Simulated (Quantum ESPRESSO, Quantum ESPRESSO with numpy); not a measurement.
## LaScSe3 (invented, perovskite type): Seebeck coefficient, 600 K against p-type doping, fitted and tested on a withheld row

System: LaScSe3 (invented, perovskite type), 1 La, 1 Sc and 3 Se in the cell, space group Pm-3m. Cell as run: a = 5.117, b = 5.117, c = 5.117 Å, angles 90.0, 90.0, 90.0°, 5 atoms. From the study “Band extrema and thermoelectric coefficients of LaScSe3 (invented, perovskite type)”.

Method: DFT PBE, scalar-relativistic, plane waves, GBRV ultrasoft pseudopotentials (Quantum ESPRESSO 7.5). Settings shared by all rows: cutoff 40 Ry. The valence top is 3-fold degenerate, so holes have several branches whose masses depend on direction. Spin–orbit coupling, left out here, would split a branch off, which lowers the hole density of states and the p-type Seebeck coefficient. Semilocal functionals usually give gaps that are too small, and light masses that are too light along with them. Spin–orbit coupling is left out, which can shift and split bands of the heavier elements. The structure was built on a prototype and is not known to exist; its stability against other structures was not tested.

Mean of the diagonal.

Results; the value marked ? is withheld:

| p-type doping (cm⁻³) | Seebeck coefficient, 600 K (μV/K) |
| --- | --- |
| 1.000e17 | 442.4 |
| 1.000e18 | 654.6 |
| 3.000e18 | 600.4 |
| 1.000e19 | 502.3 |
| 3.000e19 | 408.8 |
| 1.000e20 | 307.7 |
| 3.000e20 | ? |
| 1.000e21 | 132.9 |

**Question.** Fit the rows given and predict the Seebeck coefficient, 600 K at p-type doping = 3.000e20 cm⁻³.

**Law.** For a non-degenerate semiconductor the Seebeck coefficient moves by (k/e) ln 10 = 198 μV/K for each decade of carriers, a straight line in log10 n. Only rows with |S| over 200 μV/K (a picked bound, near the onset of degeneracy) and past any maximum of |S| are used. In symbols, S = c0 + c1 log10 n, with Seebeck coefficient, 600 K in μV/K.

**Fit.** Least squares on 4 rows: the means are 19.2385 for log10 n and 454.8 for the value; the sums about the means are Sxx = 1.27353 and Sxy = -245.191. So c1 = Sxy/Sxx = -192.529 and c0 = 454.8 − c1 × 19.2385 = 4158.76.

| p-type doping (cm⁻³) | log10 n | computed | fit | computed − fit |
| --- | --- | --- | --- | --- |
| 3.000e18 | 18.477 | 600.4 | 601.40 | -1.00 |
| 1.000e19 | 19 | 502.3 | 500.71 | 1.59 |
| 3.000e19 | 19.477 | 408.8 | 408.87 | -0.07 |
| 1.000e20 | 20 | 307.7 | 308.18 | -0.48 |

The slope is -193 μV/K a decade, 97 % of the non-degenerate 198.

**Prediction.** At p-type doping = 3.000e20 cm⁻³, log10 n = 20.477, so the law predicts 216.34 μV/K. The computed value is 219.8 μV/K, 3.46 above the prediction (1.6 % of it). The row lies beyond the fitted rows, so this is an extrapolation. The miss is 3.6 times the rms residual of the fit, 0.97.

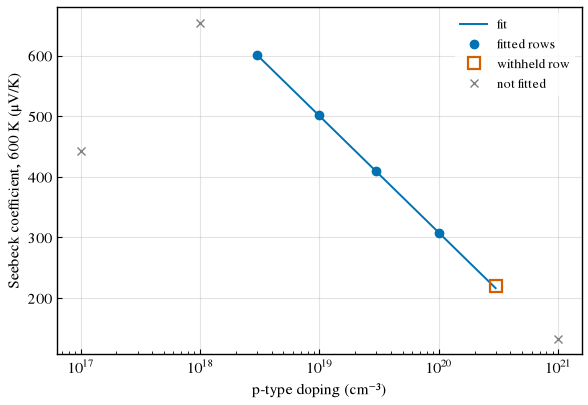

The rows, the fitted law and the withheld row.

Wall times in the study that this comes from, which may hold more runs than are used here (Quantum ESPRESSO's pw.x, PBE, LaScSe3, 5 atoms, cutoff 40 Ry), all on 4 MPI ranks of Intel Xeon Platinum 8488C (Sapphire Rapids), shared host:

| run | k-mesh | dense mesh | runs | wall time |
| --- | --- | --- | --- | --- |
| SCF | 4×4×4 | – | 1 | 46 s |
| cell relaxation | 6×6×6 | – | 1 | 4.6 min |
| SCF | 6×6×6 | – | 1 | 49 s |
| states at fixed density | 10×10×10 | 10×10×10 | 1 | 29 s |
| bands at fixed density | – | – | 2 | 28 to 84 s each |

Each time is that of one step. Some steps read the files of earlier runs, which need not all be listed here.

[Hosts, paths, dates, database ids (printed as entryN), source tags and the programs' standing remarks are cut or masked in the printed files.]
